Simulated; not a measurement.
# Run report: W$_{4}$CSe$_{8}$O, single-point calculation (part 1 of 2)

System: W$_{4}$CSe$_{8}$O (slab, 14 atoms in the cell).
Method: DFT PBE+D3(BJ), scalar-relativistic, plane waves, PAW, PAW set soft_1, no spin polarisation.

Figures and captions count atoms from 1; the log counts them from 0 in places.

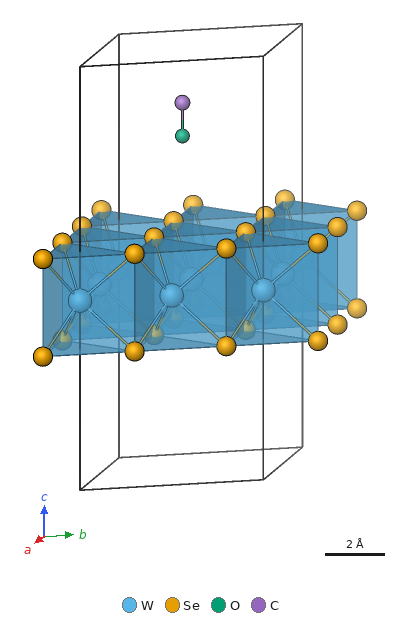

The structure as given in the input (polyhedral view of the cell of the calculation, with the vacuum cut short, seen slightly off an axis; polyhedra are completed across the faces of the cell).

**The input**
```yaml
crystal:
  lattice:
    - [6.5715067598, 1.0e-10, 0.0]
    - [-3.28575338, 5.6910917951, 0.0]
    - [0.0, 0.0, 22.518709376]
  atoms:
    - { symbol: W, position: [0.0, 0.0, 0.2524280852] }
    - { symbol: W, position: [0.0, 0.5, 0.2524280852] }
    - { symbol: W, position: [0.5, 0.0, 0.2524280852] }
    - { symbol: W, position: [0.5, 0.5, 0.2524280852] }
    - { symbol: Se, position: [0.1666666667, 0.3333333333, 0.3272260969] }
    - { symbol: Se, position: [0.1666666667, 0.8333333333, 0.3272260969] }
    - { symbol: Se, position: [0.6666666667, 0.3333333333, 0.3272260969] }
    - { symbol: Se, position: [0.6666666667, 0.8333333333, 0.3272260969] }
    - { symbol: Se, position: [0.1666666667, 0.3333333333, 0.1776300734] }
    - { symbol: Se, position: [0.1666666667, 0.8333333333, 0.1776300734] }
    - { symbol: Se, position: [0.6666666667, 0.3333333333, 0.1776300734] }
    - { symbol: Se, position: [0.6666666667, 0.8333333333, 0.1776300734] }
    - { symbol: O, position: [0.3333333333, 0.4166666667, 0.4648894038] }
    - { symbol: C, position: [0.3333333333, 0.4166666667, 0.5159580499] }
basis:
  ecutwfc: 420
kpoints:
  mp_grid: { grid: [6, 6, 1] }
hamiltonian:
  xc: pbe
  pseudopotentials: { kind: paw, paw: { folder: soft_1 } }
  dispersion: d3bj
scf:
  occupations: { method: gaussian, width: 0.05 }
output:
  forces: true
  eigenvalues: true
  write_density: true
  write_potential: true
  elf: true
  volumetric_format: npy
efield:
  axis: 3
  dipole_correction: true
  ramp_width: 0.04
```

Machine: 2 threads of AMD EPYC (Zen 5), 32 GiB of memory available, shared host.

Run as:
```bash
dft run input.yaml --threads 2 --pin off --max-ram 6144MiB --backend cpu --events-out ev --progress --plain --runs-dir out
```

**Log**
```
Engine: dft, x86_64-unknown-linux-gnu
Pseudopotentials: kind: paw
Pseudopotential: W, paw, valence charge 14, recommended cutoff 420 eV (normal), [file]
Pseudopotential: Se, paw, valence charge 16, recommended cutoff 420 eV (normal), [file]
Pseudopotential: O, paw, valence charge 6, recommended cutoff 420 eV (normal), [file]
Pseudopotential: C, paw, valence charge 4, recommended cutoff 420 eV (normal), [file]
Functional definition: PBE
  parameter kappa = 0.804
  parameter beta = 0.06672455060314922
  exchange = pbe_x(kappa = kappa, mu = beta*pi^2/3)
  correlation = pbe_c(beta = beta)
Crystal: 14 atoms, lattice volume = 842.178 Å³
Basis set: ecut = 420 eV, 16347 PW (Γ), exchange–correlation on 90×90×320 points (8 copies of the dense FFT grid, shifted against one another)
Bands: 117, of which v1, the nominal top of the filled ones, is band 97 counted from 1 (96 counted from 0)
Symmetry: 2 space group operations
Space group: Cm (ITA 8), of the structure as read, at distance tolerance 9.4e-5 Å
k-points: 13 of 36 (time reversal used)
Non-local potential: W, projectors of the file, l = 0: 3, l = 1: 2, l = 2: 2, l = 3: 1
Non-local potential: Se, projectors of the file, l = 0: 2, l = 1: 2, l = 2: 3, l = 3: 1
Non-local potential: O, projectors of the file, l = 0: 2, l = 1: 2, l = 2: 1
Non-local potential: C, projectors of the file, l = 0: 2, l = 1: 2, l = 2: 1
PAW form: soft (Blöchl's): semilocal exchange-correlation on the pseudo side does not see the compensation charge
PAW one-centre angular grid: W, 590 points (default); XC on 64 Gauss nodes
PAW one-centre angular grid: Se, 590 points (default); XC on 64 Gauss nodes
PAW one-centre angular grid: O, 110 points (default); XC on 64 Gauss nodes
PAW one-centre angular grid: C, 110 points (default); XC on 64 Gauss nodes
Initial wavefunctions: pseudopotential atomic-orbital guess
Functional: x = pbe(κ = 0.804, μ = 0.2195149727645171), c = pbe(β = 0.06672455060314922)
SCF iter   1: F=—  HF=-86125.725175 eV  |F-HF|=—  |Δ(HF+E_count)|=         —  Δρ=2.76e-2  dr2=6.76e0  ethr=3.10e-3  p=0.000 e·Å  D=4.68e-6 V/Å  ΔV_dip=-0.00 eV  dr2_dipole=2.29e-3  V_vac-E_F(+/−)=5.62/5.62 eV  ⟨swp⟩=8.2  Hψ=6356  notcnv=0
efield: sawtooth ramp at fractional position 0.8268 (placed from the atoms, in the widest stretch of the axis that holds none; the zero of the levels goes with the place), width 0.0400; the density the first Hamiltonian is built on has a dipole p = 0.000 e·Å; the dipole correction subtracts the counter field D = 4.68e-6 V/Å, which shifts the + side's vacuum level by -0.00 eV against the − side's; the planar-averaged density in the ramp window peaks in size at 9.0e-6 e/Å³
preconditioner: auto → Resta (q_TF=auto, 2.136 Å⁻¹)  ε∞=2.7  [insulator: Δε(μ)=1.594 eV  Ē_g=8.883 eV  σ=0.050 eV  W_gap=1.00  n_scr=134 (ndim 8)  ℏωp=11.4 eV  f_vac=0.648  D(μ)=0.00/eV (n_scr^D=0)  ε∞_Penn≈2.7  vacuum switching on, ρ_ref=5.7e-3 e/Å³]
SCF iter   2: F=—  HF=-86124.145781 eV  |F-HF|=—  |Δ(HF+E_count)|=    1.58e0  Δρ=1.46e-2  dr2=1.38e0  ethr=3.10e-3  p=0.052 e·Å  D=1.12e-2 V/Å  ΔV_dip=-0.25 eV  dr2_dipole=8.11e-3  V_vac-E_F(+/−)=4.51/4.77 eV  ⟨swp⟩=2.2  Hψ=2372  notcnv=0  defer=184
SCF iter   3: F=—  HF=-86123.941794 eV  |F-HF|=—  |Δ(HF+E_count)|=   2.04e-1  Δρ=8.91e-3  dr2=7.13e-1  ethr=7.10e-4  p=-0.083 e·Å  D=-1.79e-2 V/Å  ΔV_dip=0.40 eV  dr2_dipole=1.63e-2  V_vac-E_F(+/−)=4.93/4.53 eV  ⟨swp⟩=2.4  Hψ=2388  notcnv=0  defer=178
SCF iter   4: F=—  HF=-86123.808710 eV  |F-HF|=—  |Δ(HF+E_count)|=   1.33e-1  Δρ=1.84e-3  dr2=4.34e-2  ethr=3.67e-4  p=-0.008 e·Å  D=-1.73e-3 V/Å  ΔV_dip=0.04 eV  dr2_dipole=4.80e-3  V_vac-E_F(+/−)=4.39/4.35 eV  ⟨swp⟩=3.0  Hψ=2570  notcnv=0  defer=180
SCF iter   5: F=—  HF=-86123.815864 eV  |F-HF|=—  |Δ(HF+E_count)|=   7.15e-3  Δρ=1.25e-3  dr2=8.88e-2  ethr=2.24e-5  p=-0.052 e·Å  D=-1.13e-2 V/Å  ΔV_dip=0.25 eV  dr2_dipole=1.90e-2  V_vac-E_F(+/−)=4.46/4.21 eV  ⟨swp⟩=2.5  Hψ=2284  notcnv=0  defer=190
SCF iter   6: F=—  HF=-86123.807273 eV  |F-HF|=—  |Δ(HF+E_count)|=   8.59e-3  Δρ=3.35e-4  dr2=1.53e-3  ethr=2.24e-5  p=-0.017 e·Å  D=-3.55e-3 V/Å  ΔV_dip=0.08 eV  dr2_dipole=1.08e-4  V_vac-E_F(+/−)=4.34/4.26 eV  ⟨swp⟩=2.5  Hψ=2084  notcnv=0  defer=186
SCF iter   7: F=—  HF=-86123.807568 eV  |F-HF|=—  |Δ(HF+E_count)|=   2.95e-4  Δρ=2.70e-4  dr2=1.79e-3  ethr=7.86e-7  p=-0.022 e·Å  D=-4.77e-3 V/Å  ΔV_dip=0.11 eV  dr2_dipole=1.04e-4  V_vac-E_F(+/−)=4.34/4.23 eV  ⟨swp⟩=2.8  Hψ=2346  notcnv=0  defer=186
SCF iter   8: F=—  HF=-86123.807398 eV  |F-HF|=—  |Δ(HF+E_count)|=   1.70e-4  Δρ=5.79e-5  dr2=4.54e-5  ethr=7.86e-7  p=-0.019 e·Å  D=-4.18e-3 V/Å  ΔV_dip=0.09 eV  dr2_dipole=4.17e-7  V_vac-E_F(+/−)=4.33/4.24 eV  ⟨swp⟩=2.0  Hψ=1730  notcnv=0  defer=186
SCF iter   9: F=—  HF=-86123.807160 eV  |F-HF|=—  |Δ(HF+E_count)|=   2.38e-4  Δρ=1.68e-5  dr2=2.69e-6  ethr=2.34e-8  p=-0.019 e·Å  D=-4.09e-3 V/Å  ΔV_dip=0.09 eV  dr2_dipole=6.80e-8  V_vac-E_F(+/−)=4.33/4.24 eV  ⟨swp⟩=2.9  Hψ=2000  notcnv=0  defer=186
SCF iter  10: F=—  HF=-86123.807161 eV  |F-HF|=—  |Δ(HF+E_count)|=   9.08e-7  Δρ=1.04e-5  dr2=2.60e-6  ethr=1.39e-9  p=-0.019 e·Å  D=-4.03e-3 V/Å  ΔV_dip=0.09 eV  dr2_dipole=3.37e-10  V_vac-E_F(+/−)=4.33/4.24 eV  ⟨swp⟩=2.8  Hψ=2045  notcnv=0  defer=186
SCF iter  11: F=—  HF=-86123.807161 eV  |F-HF|=—  |Δ(HF+E_count)|=   7.97e-8  Δρ=9.56e-6  dr2=2.35e-6  ethr=1.34e-9  p=-0.019 e·Å  D=-4.03e-3 V/Å  ΔV_dip=0.09 eV  dr2_dipole=3.49e-9  V_vac-E_F(+/−)=4.33/4.23 eV  ⟨swp⟩=2.0  Hψ=1710  notcnv=0  defer=186
SCF iter  12: F=—  HF=-86123.807161 eV  |F-HF|=—  |Δ(HF+E_count)|=   1.54e-7  Δρ=4.51e-6  dr2=3.91e-7  ethr=1.21e-9  p=-0.019 e·Å  D=-4.02e-3 V/Å  ΔV_dip=0.09 eV  dr2_dipole=6.37e-9  V_vac-E_F(+/−)=4.33/4.23 eV  ⟨swp⟩=2.0  Hψ=1682  notcnv=0  defer=186
SCF iter  13: F=-86123.807161 eV  HF=-86123.807161 eV  |F-HF|=1.46e-9  |Δ(HF+E_count)|=   4.50e-8  Δρ=9.48e-7  dr2=1.97e-8  ethr=5.15e-11  p=-0.019 e·Å  D=-4.01e-3 V/Å  ΔV_dip=0.09 eV  dr2_dipole=3.47e-10  V_vac-E_F(+/−)=4.33/4.23 eV  ⟨swp⟩=19.0  Hψ=12268  notcnv=0
SCF 1 converged in 13 iterations: F = -86123.807161 eV  dr2 = 1.97e-8
  greatest PAW one-centre occupation: 1.000 electrons in one spin orbital (limit 2), on the Se atom at site 4 (counted from 0), in its partial waves of l = 2
```

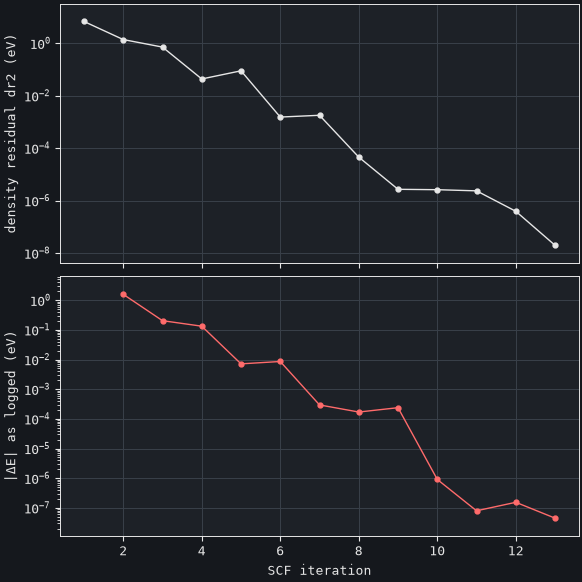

Convergence of the self-consistent field: density residual dr2 and size of the energy change against the SCF iteration. The residual comes down, with one marked jump up, by a factor of about 2, at step 5.

```
WARN: The output density's exchange-correlation potential varies sharply where the density is thin. Do not read a vacuum level from v_tot or v_xc, or from such a field of the output density. On a cell that repeats whose density bears no net charge and no dipole along the vacuum's axis use v_es (v_loc + v_h of the components); under efield.dipole_correction with no amplitude use v_es + v_field, which holds any external_charges[].barrier, or the levels of the report's work_function block, which leave it out; under a non-zero efield.amplitude the vacuum is tilted and has no level; on a cell that repeats and bears such a dipole with no correction it is tilted too, and efield.dipole_correction with no amplitude gives each side of its ramp a level where efield: is served; in a cell that repeats whose density bears a net charge (total_charge, or a fill off its count) it is curved and has none; of a slab under crystal.periodic whose density bears no net charge use v_es, which has a level on each side, short of where the two are joined; of another it falls or rises all the way out and has none; of a slab beside external_charges read slab_vacuum_level instead, which it has where they leave it neutral. The grid or the basis barely resolves most such structure, and the values can differ between equally converged runs; as a rule a tighter scf.convergence.dr2_threshold does not remove it. Where the density itself ripples (under the LDA too) a higher basis.ecutwfc lessens it. The files hold the spikes' plane waves up to the density's cutoff. Files: v_tot_of_output_density and the like, and their columns of v_z.tsv (output.write_potential); v_xc_of_output_density and the like, and their columns of v_comp_z.tsv (output.write_potential_components). Measured: with its Gaussian average of σ = 0.25 Å subtracted twice, the exchange-correlation potential is over 0.1 eV at 3667 of the grid points where the equally averaged density (valence and model cores) is under 1e-3 e/Å³, and 0.951 eV at the most among them, at an averaged density of 1.1e-4 e/Å³. The input density's (outcome.potential() and, of a run that writes arrays, v_tot and v_xc) is over 0.1 eV, so measured, at 3672 points of its own thin density, 0.957 eV at the most. See output.write_potential in the manual, Limitations
SCF converged after 13 iterations
Free energy (F): -86123.807161 eV
Harris-Foulkes:  -86123.807161 eV  (|F-HF|=1.46e-9)
Internal energy: -86123.807161 eV  (E = F + TS)
E sigma→0 (E₀):  -86123.807161 eV
Fermi energy:    1.015671 eV
Dipole field:    D = -0.004001 V/Å  (p = -0.018623 e·Å, saw-weighted, corrected)
Work function:   Φ+ = 4.3249 eV   Φ− = 4.2348 eV
Levels:          The Fermi level and band energies are counted from a zero that moves with the ramp; work functions are not
--- Per-component energies (eV) ---
  E_band       = -5756.530222
  E_kinetic    = 2820.106265
  E_local      = -205805.706494  (includes V_loc(G=0)·N_el)
  E_nonlocal   = -2856.340292
  E_hartree    = 102041.306745
  E_xc         = -1867.880737
  E_vxc        = -1794.562530  (∫ρ·V_xc dr)
  E_paw        = -51612.109948  (= ΣΔE_a)
  E_vpaw       = -2201.188913  (= ΣTr[D̂ρ^β])
  E_aug_tail   = -0.001696  (compensation charges beyond the density's cutoff)
  E_efield     = 0.000037  (sawtooth field / dipole correction)
  E_vefield    = -1.439658  (∫n·V_field dr)
  E_ewald      = 71160.993869
  E_disp       = -4.174910  (pairwise vdW)
  E_smearing   = -0.000000  (= −TS)
  E_closure    = -0.000000  (closes the sum)
  Σ components = -86123.807161   (vs F -86123.807161, Δ=0.00e0)
--- Forces (eV/Å), atoms counted from 1 ---
  atom   1  W     -0.00359257     0.01118385    -0.00882131
  atom   2  W      0.00788921    -0.00870319    -0.00882131
  atom   3  W     -0.00121823    -0.00070335     0.00191393
  atom   4  W     -0.01268289    -0.00732247     0.01641585
  atom   5  Se    -0.04744642    -0.02739320    -0.11841575
  atom   6  Se     0.00133464     0.00077055     0.01462432
  atom   7  Se     0.00501850    -0.00173950     0.01400022
  atom   8  Se     0.00100280     0.00521590     0.01400022
  atom   9  Se     0.00021604     0.00012473    -0.00790385
  atom  10  Se     0.00148457     0.00085712     0.00012527
  atom  11  Se    -0.00049140    -0.00012762    -0.00147416
  atom  12  Se    -0.00035622    -0.00036175    -0.00147416
  atom  13  O      0.05638234     0.03255236     1.62925017
  atom  14  C     -0.00754069    -0.00435362    -1.54341546
  max |Σ_I F_I| component: 3.97e-6 eV/Å
--- Band table (eV; the first three rows and the last of 13) ---
```
